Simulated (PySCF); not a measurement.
## Excited-state calculation, with input and output: CH3GaO

The run: excited-state calculation of CH3GaO. Method and program: TDDFT CAM-B3LYP/def2-TZVPD, vertical, gas phase, core orbitals frozen in the response (PySCF 2.14.0).

The geometry comes from this level: PBE0-D3(BJ)/def2-TZVPD.

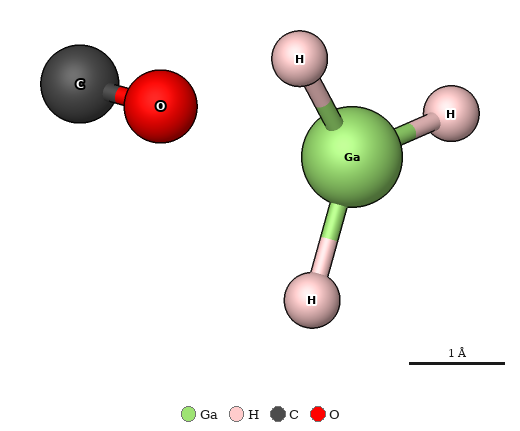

Figure 1. The structure (ball-and-stick view, seen at a tilt). Sticks mark near contacts. Bond lengths as drawn: C–O 1.13 Å and Ga–H 1.57 Å.

Results in brief:

```tsv
quantity	value
outcome	converged
total energy	−2040.060519 hartree
HOMO	−9.82 eV
LUMO	−0.29 eV
dipole moment	0.70 D
mean polarisability	46.87 a.u.
lowest singlet excitation	5.79 eV
hardware	1 CPU thread, shared host
wall time	19 s
peak memory	0.91 GiB
```

Remarks:

Spin–orbit coupling is left out, which matters for the heavy atoms.

The input:
```
{"job": {"kind": "uv", "xc": "CAM-B3LYP", "basis": "def2-TZVPD", "nstates": 6, "ntriplets": 2}, "charge": 0, "multiplicity": 1, "parts": [{"atoms": "0-3", "charge": 0, "multiplicity": 1}, {"atoms": "4-5", "charge": 0, "multiplicity": 1}]}
Ga    -0.070867     0.053161     0.049726
H     -0.339507     1.278571    -0.891947
H     -1.259001    -0.872503     0.488638
H      1.366081    -0.191368     0.629665
C      0.681956    -2.193924    -2.902477
O      0.454523    -1.521021    -2.029912
```

The first line tells a small driver script what to run in PySCF; the rest is the geometry in Å.

Launched with:
```bash
OMP_NUM_THREADS=1 python <driver script> task.json out
```

The program's output:
```
coarse grid: 25192 points
cycle   1  E = -2039.9651454225  dE = -4.710e-01  |g| = 8.948e-01  |ddm| = 1.897e+00
cycle   2  E = -2039.8214994662  dE =  1.436e-01  |g| = 1.353e+00  |ddm| = 1.018e+00
cycle   3  E = -2040.0555359557  dE = -2.340e-01  |g| = 1.881e-01  |ddm| = 5.839e-01
cycle   4  E = -2040.0603916179  dE = -4.856e-03  |g| = 3.241e-02  |ddm| = 9.398e-02
cycle   5  E = -2040.0605282952  dE = -1.367e-04  |g| = 3.953e-03  |ddm| = 2.441e-02
cycle   6  E = -2040.0605320237  dE = -3.728e-06  |g| = 4.103e-04  |ddm| = 5.769e-03
final grid: 51824 points
cycle   7  E = -2040.0605187091  dE = -1.796e-07  |g| = 3.672e-04  |ddm| = 3.368e-03
cycle   8  E = -2040.0605187071  dE =  1.949e-09  |g| = 4.660e-04  |ddm| = 4.649e-04
cycle   9  E = -2040.0605187232  dE = -1.613e-08  |g| = 2.666e-05  |ddm| = 2.266e-04
cycle  10  E = -2040.0605187233  dE = -7.867e-11  |g| = 2.635e-05  |ddm| = 3.387e-05
converged SCF energy = -2040.0605187233

Static polarisability (au): isotropic 46.873, principal 46.770 46.828 47.020

Singlet excitations
state   eV       nm        f      main configurations
  1   5.7900    214.1   0.00002   H->L 0.96
  2   5.7945    214.0   0.00002   H-1->L 0.96
  3   7.2996    169.9   0.00063   H->L+1 0.76, H->L+2 0.16
  4   7.3049    169.7   0.00184   H->L+2 0.58, H-1->L+1 0.37
  5   7.3090    169.6   0.00098   H-1->L+2 0.80, H-1->L+1 0.12
  6   7.3372    169.0   0.02998   H-1->L+1 0.43, H->L+2 0.23, H-1->L+2 0.18

Triplet excitations (Tamm-Dancoff, eV): 5.2701 5.2742

== part 1 alone, relaxed ==
coarse grid: 14832 points
cycle   1  E = -1926.6979222077  dE = -6.801e-01  |g| = 7.014e-01  |ddm| = 1.331e+00
cycle   2  E = -1926.6845769006  dE =  1.335e-02  |g| = 8.598e-01  |ddm| = 7.421e-01
cycle   3  E = -1926.7377406241  dE = -5.316e-02  |g| = 1.045e-02  |ddm| = 3.926e-01
cycle   4  E = -1926.7378015648  dE = -6.094e-05  |g| = 5.299e-03  |ddm| = 3.274e-02
cycle   5  E = -1926.7378069552  dE = -5.390e-06  |g| = 7.051e-04  |ddm| = 7.761e-03
final grid: 29408 points
cycle   6  E = -1926.7377824461  dE = -1.841e-08  |g| = 9.003e-04  |ddm| = 1.070e-03
cycle   7  E = -1926.7377824100  dE =  3.602e-08  |g| = 1.174e-03  |ddm| = 8.820e-04
cycle   8  E = -1926.7377825057  dE = -9.568e-08  |g| = 9.502e-06  |ddm| = 5.106e-04
cycle   9  E = -1926.7377825058  dE = -6.366e-11  |g| = 2.850e-06  |ddm| = 2.502e-05
converged SCF energy = -1926.7377825058

Static polarisability (au): isotropic 33.135, principal 25.814 36.794 36.797

Singlet excitations
state   eV       nm        f      main configurations
  1   5.2133    237.8   0.00000   H->L 0.98
  2   5.2136    237.8   0.00000   H-1->L 0.98
  3   8.0167    154.7   0.22080   H->L+1 0.92
  4   8.0170    154.7   0.22089   H-1->L+1 0.92
  5   8.5791    144.5   0.00000   H->L+4 0.46, H-1->L+3 0.46
  6   8.8405    140.2   0.00229   H->L+2 0.71

Triplet excitations (Tamm-Dancoff, eV): 4.7262 4.7265

== part 2 alone, relaxed ==
coarse grid: 2176 points
cycle   1  E = -113.2544743348  dE =  1.731e-01  |g| = 5.928e-01  |ddm| = 1.173e+00
cycle   2  E = -113.0995765061  dE =  1.549e-01  |g| = 1.131e+00  |ddm| = 7.064e-01
cycle   3  E = -113.3182672254  dE = -2.187e-01  |g| = 1.788e-02  |ddm| = 4.348e-01
cycle   4  E = -113.3183224738  dE = -5.525e-05  |g| = 5.166e-03  |ddm| = 2.000e-02
cycle   5  E = -113.3183278261  dE = -5.352e-06  |g| = 5.171e-04  |ddm| = 3.788e-03
final grid: 22416 points
cycle   6  E = -113.3196125793  dE = -6.473e-06  |g| = 2.822e-03  |ddm| = 2.443e-02
cycle   7  E = -113.3196099123  dE =  2.667e-06  |g| = 4.971e-03  |ddm| = 2.949e-03
cycle   8  E = -113.3196139837  dE = -4.071e-06  |g| = 9.716e-05  |ddm| = 1.885e-03
cycle   9  E = -113.3196139859  dE = -2.261e-09  |g| = 3.360e-05  |ddm| = 1.335e-04
cycle  10  E = -113.3196139862  dE = -2.184e-10  |g| = 1.186e-05  |ddm| = 3.113e-05
converged SCF energy = -113.3196139862

Static polarisability (au): isotropic 13.119, principal 12.034 12.034 15.290

Singlet excitations
state   eV       nm        f      main configurations
  1   8.5526    145.0   0.08577   H->L 0.95
  2   8.5526    145.0   0.08577   H->L+1 0.95
  3   9.8115    126.4   0.00000   H-1->L 0.48, H-2->L+1 0.48
  4  10.1880    121.7   0.00000   H-2->L 0.48, H-1->L+1 0.48
  5  10.1880    121.7   0.00000   H-2->L+1 0.48, H-1->L 0.48
  6  10.8517    114.3   0.01252   H->L+2 0.93

Triplet excitations (Tamm-Dancoff, eV): 6.1307 6.1308
```

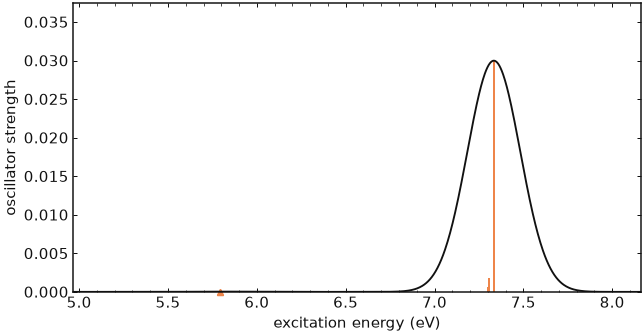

Figure 2. Computed excitations as sticks (degenerate states added up, dark ones marked on the axis), with a Gaussian envelope of 0.35 eV full width at half maximum, scaled to the tallest. Of the 6 states the lowest lies at 5.79 eV (f = 0.000); the strongest line is at 7.34 eV, or 169 nm (f = 0.030).

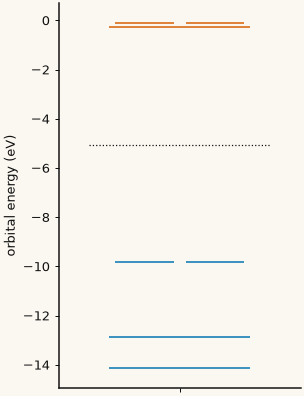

Figure 3. Orbital energies near the frontier; the dotted line parts filled from empty levels, and levels within 0.02 eV of each other stand side by side. Highest filled −9.82 eV, lowest empty −0.29 eV, 9.53 eV apart.

Hardware used: one thread of Arm Neoverse N1. The machine was shared with other jobs.
